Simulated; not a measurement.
## Run report: Si4H11ClO4, geometry relaxation (part 3 of 3)

Continued. System: Si4H11ClO4. Method: RKS PBE0-D4/def2-TZVP. The geometry is a transition state displaced along its imaginary mode. The reaction was set up to form Si1–O10 and O2–H9 and to break Si1–O2 and H9–O10 (atoms counted from 1 in the order of the input); sticks are drawn by distance alone.

Geometry of the input (Å):
```
Si 0.4787  -0.6433  0.2223
O  0.6540  1.0442  -0.2860
Si -0.2712  1.9338  -1.2967
O  0.3191  -0.3064  1.7969
Si 0.1391  1.1108  2.6192
O  -0.7453  -0.9344  -0.7859
Si -1.6714  -2.1888  -1.3044
Cl 1.0003  -2.7203  0.5941
H  2.1521  0.3792  -0.4966
O  2.2122  -0.4803  -0.5004
H  -0.2497  1.3960  -2.6883
H  0.2790  3.3178  -1.3335
H  -1.6637  1.9623  -0.7929
H  -0.9393  1.9482  2.0441
H  1.4171  1.8673  2.6204
H  -0.2103  0.7315  4.0086
H  -2.7341  -1.5569  -2.1182
H  -0.8695  -3.1111  -2.1411
H  -2.2635  -2.9042  -0.1520
H  2.9662  -0.8453  -0.0094
```

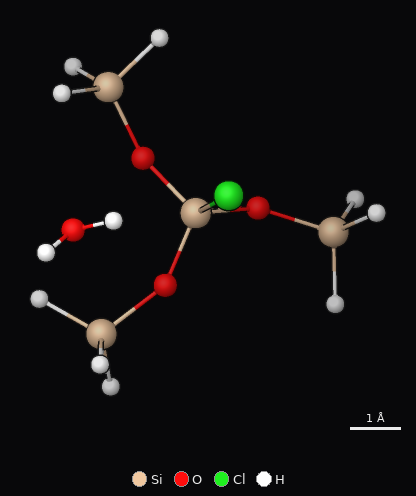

**Figure 1.** The geometry at step 82 of the log (ball-and-stick view, seen at a tilt).

### Trajectory as extended XYZ, continued
```
20
Properties=species:S:1:pos:R:3:forces:R:3 step=15 energy=-52388.45772
Si    0.4232   -0.5574   -0.1501   -0.4525  -0.2445  -0.1947
O     0.7836    0.8384   -0.9021   -0.1907   0.0258   0.1277
Si   -0.2785    1.8329   -1.6978    0.0829   0.0373  -0.0537
O     0.2802   -0.4374    1.4658    0.2082   0.1085  -0.0981
Si    0.1145    0.8234    2.5044    0.0360   0.0272   0.0124
O    -1.1049   -0.8447   -0.6858    0.2212   0.0342   0.0625
Si   -2.0694   -2.1116   -1.0590   -0.1870  -0.1543  -0.1264
Cl    1.4159   -2.2647   -0.7205   -0.0642   0.1390   0.0764
H     2.9490    0.8227    0.7538    0.0091  -0.0482  -0.0302
O     2.8476   -0.0526    0.3662    0.1995   0.1690   0.1333
H    -0.5443    1.3068   -3.0620   -0.0140   0.0298   0.0499
H     0.3844    3.1604   -1.7863   -0.0038  -0.0530  -0.0248
H    -1.5549    1.9817   -0.9480    0.0826  -0.0015  -0.0369
H    -0.9717    1.7349    2.0581    0.0249  -0.0264   0.0079
H     1.3861    1.6061    2.5696   -0.0563  -0.0574  -0.0079
H    -0.1917    0.2877    3.8522    0.0106  -0.0243  -0.0370
H    -3.4058   -1.5522   -1.4236    0.1483  -0.0855   0.0686
H    -1.5196   -2.8718   -2.2207   -0.0686   0.0752   0.1162
H    -2.2005   -3.0318    0.1088   -0.0149   0.0725  -0.0923
H     3.2563   -0.6706    0.9769    0.0286  -0.0233   0.0470
20
Properties=species:S:1:pos:R:3:forces:R:3 step=28 energy=-52388.71223 accepted=F
Si    0.0604   -0.5371   -0.1758   -0.0554   0.0413   0.0112
O     0.3180    0.8830   -0.8736   -0.0335  -0.0151   0.0198
Si   -0.2097    1.9848   -1.9682    0.0209   0.0074  -0.0253
O     0.1785   -0.4204    1.4248    0.0128  -0.0115  -0.0411
Si    0.1567    0.6721    2.6491   -0.0086   0.0117   0.0411
O    -1.4007   -1.0804   -0.5890    0.0457   0.0010   0.0016
Si   -2.3176   -2.3749   -1.0104   -0.0126  -0.0223  -0.0002
Cl    1.4516   -1.8967   -0.8061    0.0202  -0.0101  -0.0027
H     3.5931    0.8348    1.4753   -0.2356  -0.2152  -0.7791
O     3.3212    0.6263    0.5606    0.2185  -0.4922   0.7485
H    -0.4173    1.3335   -3.2865   -0.0048  -0.0048   0.0050
H     0.8195    3.0429   -2.0859   -0.0072  -0.0011   0.0082
H    -1.4926    2.5725   -1.5034    0.0140  -0.0030  -0.0033
H    -0.7483    1.8006    2.3112    0.0241  -0.0017   0.0068
H     1.5230    1.1902    2.9085   -0.0108  -0.0105  -0.0036
H    -0.3379   -0.0277    3.8597   -0.0036   0.0135  -0.0105
H    -3.6801   -1.8743   -1.3107    0.0070  -0.0005   0.0008
H    -1.7448   -3.0351   -2.2095    0.0018   0.0046   0.0003
H    -2.3741   -3.3458    0.1109    0.0016   0.0030   0.0032
H     3.3011   -0.3481    0.5192    0.0054   0.7056   0.0194
20
Properties=species:S:1:pos:R:3:forces:R:3 step=41 energy=-52388.78090
Si   -0.0268   -0.4931   -0.1448   -0.0125   0.0093   0.0047
O     0.1679    0.9449   -0.8214   -0.0176  -0.0074   0.0044
Si   -0.2103    2.0171   -2.0032    0.0067   0.0046  -0.0044
O     0.0648   -0.3927    1.4531   -0.0118   0.0004  -0.0060
Si    0.2494    0.6442    2.7157    0.0273   0.0273   0.0187
O    -1.4342   -1.1312   -0.5914    0.0048   0.0006  -0.0011
Si   -2.2820   -2.4763   -1.0013    0.0007  -0.0015   0.0026
Cl    1.4639   -1.7497   -0.7936    0.0150   0.0010  -0.0032
H     3.5455    0.5214    1.4881   -0.0060   0.0174  -0.0174
O     3.1242    0.8343    0.6838   -0.0006  -0.0334   0.0240
H    -0.3548    1.3089   -3.3006    0.0001  -0.0012   0.0008
H     0.8801    3.0148   -2.0883    0.0009  -0.0021  -0.0007
H    -1.4892    2.6892   -1.6632    0.0015   0.0000  -0.0027
H    -0.1079    2.0260    2.3054    0.0260  -0.0374   0.0108
H     1.6450    0.6024    3.2177   -0.0343  -0.0189  -0.0056
H    -0.6632    0.1850    3.7933    0.0049   0.0190  -0.0217
H    -3.6579   -2.0451   -1.3433    0.0007  -0.0031   0.0004
H    -1.6500   -3.1321   -2.1725    0.0004  -0.0019   0.0003
H    -2.3171   -3.4219    0.1418   -0.0002  -0.0006   0.0014
H     3.0524    0.0539    0.1248   -0.0061   0.0279  -0.0054
20
Properties=species:S:1:pos:R:3:forces:R:3 step=55 energy=-52388.82162
Si   -0.1359   -0.4035   -0.1888    0.0181  -0.0338  -0.0008
O    -0.0310    1.0595   -0.8316   -0.0091   0.0302  -0.0080
Si   -0.2489    2.0652   -2.1091    0.0048  -0.0157   0.0183
O    -0.0675   -0.3374    1.4070    0.0244   0.0392   0.0397
Si    0.3910    0.5294    2.7329   -0.0297  -0.0323  -0.0525
O    -1.4910   -1.1263   -0.6641   -0.0111  -0.0119  -0.0119
Si   -2.2621   -2.5445   -0.9670    0.0117   0.0120   0.0088
Cl    1.4403   -1.5419   -0.8795   -0.0163   0.0220   0.0092
H     3.5844    0.6958    1.5244    0.0119   0.0043   0.0245
O     2.8719    0.8922    0.9125   -0.0041  -0.0097  -0.0331
H    -0.3753    1.2758   -3.3609    0.0010   0.0003  -0.0003
H     0.9203    2.9701   -2.1984    0.0026  -0.0014  -0.0015
H    -1.4859    2.8551   -1.8933    0.0034   0.0001  -0.0036
H     0.5837    1.9592    2.4026    0.0025  -0.0090   0.0067
H     1.6113   -0.0632    3.3271    0.0117  -0.0002   0.0101
H    -0.7179    0.3953    3.7130    0.0005   0.0030  -0.0026
H    -3.6467   -2.2175   -1.3802   -0.0034  -0.0002  -0.0021
H    -1.5654   -3.2709   -2.0573   -0.0019  -0.0026   0.0015
H    -2.2841   -3.3833    0.2572    0.0009   0.0005  -0.0014
H     2.9085    0.1910    0.2536   -0.0181   0.0054  -0.0011
20
Properties=species:S:1:pos:R:3:forces:R:3 step=69 energy=-52388.83401
Si   -0.2397   -0.3475   -0.2467    0.0449   0.0142   0.0494
O    -0.2793    1.1492   -0.8172   -0.0160   0.0114  -0.0421
Si   -0.0680    2.1070   -2.1362    0.0077  -0.0078   0.0358
O    -0.1174   -0.3615    1.3472    0.0025  -0.0053  -0.0345
Si    0.4038    0.3340    2.7431   -0.0031  -0.0007  -0.0024
O    -1.5520   -1.1491   -0.7081   -0.0254   0.0080  -0.0158
Si   -2.3143   -2.5965   -0.8267   -0.0118  -0.0238  -0.0006
Cl    1.3855   -1.3285   -1.0606   -0.0036   0.0017   0.0130
H     3.4321    1.1166    1.3462    0.0056   0.0117   0.0115
O     2.6558    1.0824    0.7831    0.0123  -0.0351  -0.0284
H    -0.1008    1.2812   -3.3704    0.0017   0.0006  -0.0012
H     1.2344    2.8067   -2.0358   -0.0024  -0.0052   0.0033
H    -1.1745    3.0930   -2.1663    0.0033   0.0033   0.0029
H     0.5268    1.8025    2.6110   -0.0043   0.0056  -0.0033
H     1.6847   -0.2757    3.1724    0.0043  -0.0029  -0.0010
H    -0.6295    0.0198    3.7634    0.0010   0.0008   0.0037
H    -3.6774   -2.3429   -1.3494   -0.0014  -0.0011  -0.0012
H    -1.5703   -3.4793   -1.7590   -0.0002  -0.0021   0.0007
H    -2.3962   -3.2390    0.5088   -0.0002  -0.0011   0.0017
H     2.7961    0.3275    0.2011   -0.0150   0.0277   0.0085
20
Properties=species:S:1:pos:R:3:forces:R:3 step=82 energy=-52388.84323
Si   -0.3117   -0.3981   -0.2875    0.0086   0.0132   0.0151
O    -0.4062    1.0841   -0.8847    0.0007   0.0122  -0.0269
Si    0.0632    2.1804   -2.0148   -0.0016  -0.0178   0.0167
O    -0.1555   -0.3895    1.3048    0.0110   0.0055   0.0080
Si    0.3838    0.3527    2.6694   -0.0220  -0.0036  -0.0136
O    -1.6185   -1.2342   -0.7038    0.0028  -0.0073  -0.0108
Si   -2.3408   -2.7067   -0.7610    0.0005   0.0071   0.0005
Cl    1.3193   -1.3586   -1.1136   -0.0050  -0.0008  -0.0038
H     3.3366    1.2631    1.1654   -0.0106   0.0013  -0.0071
O     2.5570    1.1129    0.6259    0.0210  -0.0148   0.0039
H     0.0541    1.5476   -3.3592   -0.0071   0.0022   0.0091
H     1.4231    2.6811   -1.7097   -0.0022   0.0002   0.0000
H    -0.9133    3.2956   -1.9812    0.0046  -0.0046  -0.0004
H     0.4571    1.8215    2.4982    0.0054  -0.0023  -0.0011
H     1.6940   -0.2080    3.0765    0.0058   0.0017  -0.0018
H    -0.6100    0.0366    3.7276    0.0009  -0.0017   0.0009
H    -3.6774   -2.5255   -1.3750    0.0044  -0.0044   0.0030
H    -1.5250   -3.6339   -1.5848   -0.0064   0.0000   0.0046
H    -2.4837   -3.2546    0.6114   -0.0017  -0.0011  -0.0053
H     2.7539    0.3333    0.0960   -0.0091   0.0149   0.0089
20
Properties=species:S:1:pos:R:3:forces:R:3 step=95 energy=-52388.85341
Si   -0.2645   -0.4321   -0.3428   -0.0064  -0.0153   0.0205
O    -0.3878    1.0606   -0.9083   -0.0076   0.0138  -0.0402
Si    0.0989    2.1828   -2.0051    0.0103   0.0693  -0.0294
O    -0.1510   -0.4556    1.2546    0.0033   0.0099  -0.0195
Si    0.3157    0.3233    2.6263   -0.0047  -0.0056   0.0135
O    -1.5308   -1.3004   -0.8156    0.0131   0.0058   0.0045
Si   -2.3161   -2.7387   -0.7224    0.0062  -0.0046   0.0092
Cl    1.4191   -1.3135   -1.1469    0.0024  -0.0042   0.0029
H     3.2682    1.3291    1.2364   -0.0446  -0.0091  -0.0410
O     2.5130    1.2118    0.6541    0.0265   0.0435   0.0658
H    -0.4165    1.8085   -3.3530    0.0309   0.0324   0.0932
H     1.5833    2.2613   -2.0443   -0.1005  -0.0083  -0.0070
H    -0.4792    3.4910   -1.5928    0.0578  -0.1085  -0.0322
H     0.3297    1.7920    2.4425   -0.0028  -0.0015   0.0009
H     1.6390   -0.1756    3.0716    0.0003   0.0057  -0.0018
H    -0.6897   -0.0286    3.6622    0.0006  -0.0037  -0.0046
H    -3.6340   -2.5742   -1.3799    0.0040   0.0001   0.0007
H    -1.5296   -3.7863   -1.4219   -0.0058   0.0131   0.0081
H    -2.5040   -3.1240    0.6996    0.0018   0.0031  -0.0158
H     2.7361    0.4686    0.0857    0.0153  -0.0358  -0.0279
20
Properties=species:S:1:pos:R:3:forces:R:3 step=109 energy=-52388.89574 accepted=F
Si   -0.2850   -0.5074   -0.3750    0.0765  -0.0068   0.0436
O    -0.4035    0.9342   -1.0571    0.0352   0.1211  -0.1374
Si    0.3133    2.1682   -1.8795   -0.0792  -0.0588   0.0577
O    -0.2653   -0.4330    1.2276   -0.0329   0.0072  -0.0271
Si    0.2378    0.3278    2.5921    0.0522  -0.0411   0.0063
O    -1.5161   -1.4197   -0.8548   -0.0227   0.0113  -0.0011
Si   -2.3158   -2.8420   -0.6959    0.0080  -0.0028   0.0054
Cl    1.4480   -1.4298   -1.0098   -0.0224  -0.0125  -0.0083
H     2.8845    1.9037    0.8530   -0.4307  -0.3825  -0.2670
O     2.2371    1.3044    0.4440    0.6360   0.1557   0.1421
H    -0.5963    2.5255   -3.0072    0.0771  -0.0240   0.1038
H     1.6241    1.7392   -2.4321   -0.0532   0.0356   0.0177
H     0.4682    3.3478   -0.9874    0.0011  -0.0885  -0.0624
H     0.1628    1.8010    2.4517   -0.0078   0.0083  -0.0047
H     1.6155   -0.0943    2.9449   -0.0142   0.0067   0.0051
H    -0.6818   -0.1086    3.6736   -0.0087   0.0139  -0.0053
H    -3.6134   -2.7113   -1.3998    0.0001  -0.0016  -0.0013
H    -1.5186   -3.9355   -1.3057   -0.0022  -0.0006  -0.0008
H    -2.5478   -3.1397    0.7400   -0.0022  -0.0003  -0.0001
H     2.7521    0.5696    0.0774   -0.2099   0.2599   0.1340
20
Properties=species:S:1:pos:R:3:forces:R:3 step=123 energy=-52388.91085
Si   -0.3003   -0.5288   -0.4170   -0.0120   0.0027   0.0280
O    -0.3576    0.8267   -1.2636    0.0154   0.0007  -0.0056
Si    0.3350    2.2029   -1.8267   -0.0047   0.0058   0.0088
O    -0.3591   -0.2858    1.1670    0.0045  -0.0082  -0.0298
Si    0.2338    0.3773    2.5453    0.0081   0.0079   0.0064
O    -1.5373   -1.4527   -0.8605   -0.0039  -0.0038  -0.0016
Si   -2.3082   -2.8877   -0.6733    0.0032   0.0068   0.0013
Cl    1.4301   -1.5550   -0.8708   -0.0035   0.0029  -0.0008
H     2.8549    1.9218    0.7014   -0.0080   0.0069   0.0022
O     2.2221    1.2634    0.4064    0.0282  -0.0155  -0.0125
H    -0.5622    2.7136   -2.8941    0.0024  -0.0012   0.0016
H     1.6683    1.9240   -2.4138   -0.0060   0.0017   0.0060
H     0.4335    3.2231   -0.7552    0.0012  -0.0096  -0.0121
H     0.2886    1.8556    2.4508   -0.0024  -0.0045   0.0004
H     1.5698   -0.1796    2.8670   -0.0054  -0.0007   0.0030
H    -0.7146    0.0006    3.6244    0.0006  -0.0018  -0.0004
H    -3.5984   -2.8046   -1.3975    0.0006   0.0001  -0.0013
H    -1.4803   -3.9809   -1.2414   -0.0004  -0.0003   0.0013
H    -2.5552   -3.1508    0.7670    0.0014  -0.0004  -0.0009
H     2.7371    0.5168    0.0845   -0.0192   0.0105   0.0061
20
Properties=species:S:1:pos:R:3:forces:R:3 step=136 energy=-52388.91107
Si   -0.2894   -0.5389   -0.4327    0.0016   0.0022  -0.0003
O    -0.3281    0.8024   -1.3022   -0.0001  -0.0016   0.0012
Si    0.3278    2.2164   -1.8111    0.0002  -0.0004  -0.0014
O    -0.3585   -0.2722    1.1463   -0.0029  -0.0016  -0.0010
Si    0.2325    0.3775    2.5316    0.0011  -0.0012   0.0012
O    -1.5289   -1.4605   -0.8743    0.0007  -0.0007   0.0002
Si   -2.3107   -2.8860   -0.6615   -0.0004  -0.0010   0.0001
Cl    1.4381   -1.5824   -0.8562   -0.0009   0.0000  -0.0002
H     2.8699    1.9129    0.6747    0.0007  -0.0016  -0.0006
O     2.2333    1.2536    0.3902   -0.0020   0.0017   0.0010
H    -0.5784    2.7391   -2.8649    0.0000   0.0002   0.0001
H     1.6703    1.9954   -2.4004   -0.0002   0.0003   0.0001
H     0.3947    3.2008   -0.7052    0.0002   0.0006   0.0003
H     0.2982    1.8556    2.4454    0.0003   0.0004  -0.0003
H     1.5621   -0.1918    2.8571    0.0004   0.0006   0.0000
H    -0.7239    0.0012    3.6037    0.0002   0.0004  -0.0002
H    -3.5726   -2.8281   -1.4364    0.0006   0.0000   0.0002
H    -1.4662   -4.0025   -1.1552   -0.0003   0.0009   0.0003
H    -2.6118   -3.0931    0.7777   -0.0001   0.0005  -0.0008
H     2.7415    0.5006    0.0737    0.0010   0.0003   0.0001
```

### Results in brief

```tsv
quantity	value
outcome	converged
total energy	−52388.9111 eV
mean-field energy	−52388.3144 eV
dispersion energy	−0.5967 eV
SCF solution under orbital rotations	stable
largest force (length of the vector) at the end	0.003 eV/Å
dipole moment	2.39 D
hardware	4 CPU threads and a GPU, shared host
wall time	7.4 min (CPU time 7.3 min)
peak memory	1.1 GiB
```

Hardware used: one NVIDIA H100 GPU, with 4 threads of AMD EPYC 7R13. The machine and GPU were shared with other jobs. The program was a development build.
